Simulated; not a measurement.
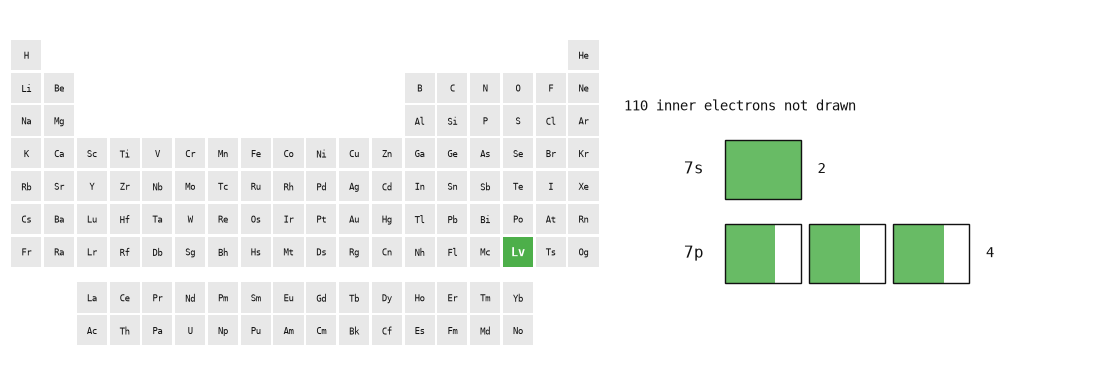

Figure 1. Left, the place of livermorium in the periodic table; right, the outer shells as the input fills them: a box for each of the 2l + 1 orbitals, shaded by the share of the shell that is filled, with the electron count at the right.

Run report: Lv, atomic calculation

Atomic livermorium (Lv) in the configuration [Rn] 5f14 6d10 7s2 7p4. Computed at this level: scalar-relativistic Kohn-Sham, PBE, spin-unpolarised, spherical densities, point nucleus (the in-house radial solver).

Output:
```
1s      1   2.0000       -7888.07442797
2s      1   2.0000       -1637.90043077
2p      1   6.0000       -1179.70518139
3s      1   2.0000        -442.63640980
3p      1   6.0000        -321.42018930
3d      1  10.0000        -256.57994191
4s      1   2.0000        -129.05281215
4p      1   6.0000         -90.06558574
4d      1  10.0000         -65.44234546
4f      1  14.0000         -43.28581181
5s      1   2.0000         -34.98965551
5p      1   6.0000         -21.94435625
5d      1  10.0000         -12.84623267
5f      1  14.0000          -4.61398853
6s      1   2.0000          -7.14438909
6p      1   6.0000          -3.46185582
6d      1  10.0000          -0.96638918
7s      1   2.0000          -0.80946585
7p      1   4.0000          -0.19037111
Etot -51906.98315529021
Ekin 73394.49560276524
Encl -142689.47214886828
Eh 18122.91934032185
Exc -734.9259495090139
err 1.5731866840040368e-08
it 12
```

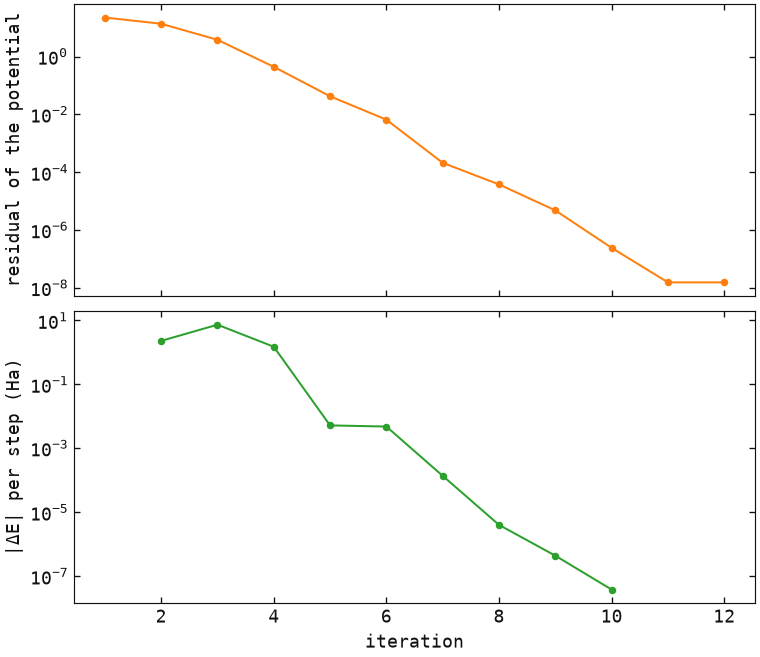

Figure 2. Convergence: residual of the potential and change of the energy from step to step (the smallest changes aren't drawn) against the iteration. The residual falls almost steadily, with no more than small rises or pauses. It goes from 22 to 1.6×10⁻⁸ in 12 steps.

The input:
```
Z 116
configuration [Rn] 5f14 6d10 7s2 7p4
relativity scalar-relativistic
functional pbe,pbe
spin unpolarised
nucleus point
c 137.035999084
mixing 1
max_iterations 73
```

Energies in input and log are in hartree, lengths in bohr.

Launched within a batch (the task file carries these settings):
```bash
python <driver script> task.json out
```

What the run reported:

| quantity | value |
| --- | --- |
| outcome | converged |
| total energy | −51906.9832 hartree |
| kinetic energy | 73394.4956 hartree |
| electron–nucleus energy | −142689.4721 hartree |
| Hartree energy | 18122.9193 hartree |
| exchange–correlation energy | −734.925950 hartree |
| radius at density 0.001 e/bohr³ | 4.92 bohr |
| SCF iterations | 12 |
| hardware | 1 thread of Arm Neoverse N1, 40 GiB of memory available, shared host |

What is odd here:

A numerical setting was moved from its usual value: mixing factor beta = 1. The program ran to the end, and its total energy equals that of the same run with the usual input (−51906.98316 hartree) within 10⁻⁵ hartree, so the oddity leaves no trace in it.

Timing: of two timed runs behind this, the shorter took 0.26 s of wall time and the longer 0.3 s, on one thread of Arm Neoverse N1. The machines were shared, so the times are rough.
